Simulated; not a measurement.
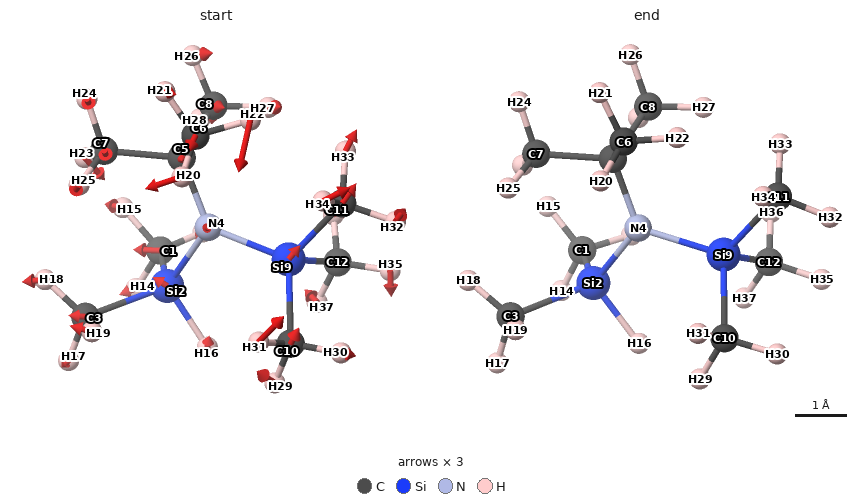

The structure of C9H25NSi2 (coarse preliminary run) before (left) and after (right) a relaxation, at one scale. The red arrows give the displacements, 3 times their true length.

Style: ball-and-stick. Shown at a tilt.

The start comes from a force field.

Level of theory: RKS PBE-D4/def2-SVP.

The input:
```yaml
crystal:
  periodic: [false, false, false]
  atoms:
    - {symbol: C, position_ang: [-2.718200, -0.623600, -0.744400]}
    - {symbol: Si, position_ang: [-1.652300, -0.285500, 0.695200]}
    - {symbol: C, position_ang: [-2.381300, 0.973700, 1.857300]}
    - {symbol: N, position_ang: [0.049900, 0.160800, 0.180700]}
    - {symbol: C, position_ang: [0.302600, 1.297500, -0.757300]}
    - {symbol: C, position_ang: [1.668000, 1.967100, -0.399100]}
    - {symbol: C, position_ang: [-0.674900, 2.492800, -0.629500]}
    - {symbol: C, position_ang: [0.350600, 0.866900, -2.223000]}
    - {symbol: Si, position_ang: [0.990700, -1.250400, 0.519300]}
    - {symbol: C, position_ang: [1.100000, -1.664700, 2.347800]}
    - {symbol: C, position_ang: [2.778400, -1.049200, -0.033400]}
    - {symbol: C, position_ang: [0.403800, -2.767500, -0.473200]}
    - {symbol: H, position_ang: [-2.397200, -1.305100, -1.446600]}
    - {symbol: H, position_ang: [-3.768000, -0.931600, -0.402300]}
    - {symbol: H, position_ang: [-2.941300, 0.316100, -1.332200]}
    - {symbol: H, position_ang: [-1.645600, -1.519100, 1.477700]}
    - {symbol: H, position_ang: [-3.218900, 0.597000, 2.378100]}
    - {symbol: H, position_ang: [-2.671600, 1.905000, 1.376000]}
    - {symbol: H, position_ang: [-1.615600, 1.233500, 2.648400]}
    - {symbol: H, position_ang: [1.742400, 2.111600, 0.696300]}
    - {symbol: H, position_ang: [1.744000, 2.948600, -0.876200]}
    - {symbol: H, position_ang: [2.537000, 1.341800, -0.789700]}
    - {symbol: H, position_ang: [-1.692600, 2.249500, -0.983200]}
    - {symbol: H, position_ang: [-0.405800, 3.330200, -1.299700]}
    - {symbol: H, position_ang: [-0.695700, 2.876100, 0.395400]}
    - {symbol: H, position_ang: [0.533900, 1.723700, -2.878500]}
    - {symbol: H, position_ang: [1.062600, 0.048000, -2.368400]}
    - {symbol: H, position_ang: [-0.638200, 0.475700, -2.499400]}
    - {symbol: H, position_ang: [0.181400, -2.089000, 2.704300]}
    - {symbol: H, position_ang: [1.879100, -2.370700, 2.470600]}
    - {symbol: H, position_ang: [1.341200, -0.765100, 2.901300]}
    - {symbol: H, position_ang: [3.354400, -2.000100, 0.092600]}
    - {symbol: H, position_ang: [2.875900, -0.791700, -1.101700]}
    - {symbol: H, position_ang: [3.291800, -0.267000, 0.539000]}
    - {symbol: H, position_ang: [1.129500, -3.555100, -0.439900]}
    - {symbol: H, position_ang: [0.256300, -2.519400, -1.531400]}
    - {symbol: H, position_ang: [-0.545800, -3.109600, -0.063900]}
basis:
  gaussian: {orbitals: def2-SVP}
hamiltonian: {xc: pbe, dispersion: d4}
relax: {f_tol: 0.03, max_steps: 200}
```

Question: Describe what moved and what it gained.

Answer: The largest move after the best rigid fit is that of H22, 0.40 Å. By element the largest moves are H 0.40 Å, C 0.20 Å, Si 0.12 Å, N 0.06 Å. Among the contacts that change: C1–H13 1.030 → 1.109 Å, C1–Si2 1.823 → 1.898 Å, N4–Si9 1.730 → 1.797 Å, Si2–N4 1.833 → 1.778 Å. Bond angles that change, for instance: Si2–C1–H13 118.6° → 110.1°, Si2–N4–Si9 104.6° → 112.3°, N4–Si2–H16 110.6° → 103.6°. Over 7 accepted moves (8 points after the start) the energy falls by 82.6 kJ/mol. The largest force component goes from 3.3 to 0.0085 eV/Å. The line search rejected the trial step at point 3 of the run, counted from 0. The forces were under the threshold at step 5 (counted from 0), but the run went on from there.

Cost: the run behind this (37 atoms in its input) took 17 s of wall time on one NVIDIA H100 GPU, with 11 threads (processor not recorded). The program was a development build.
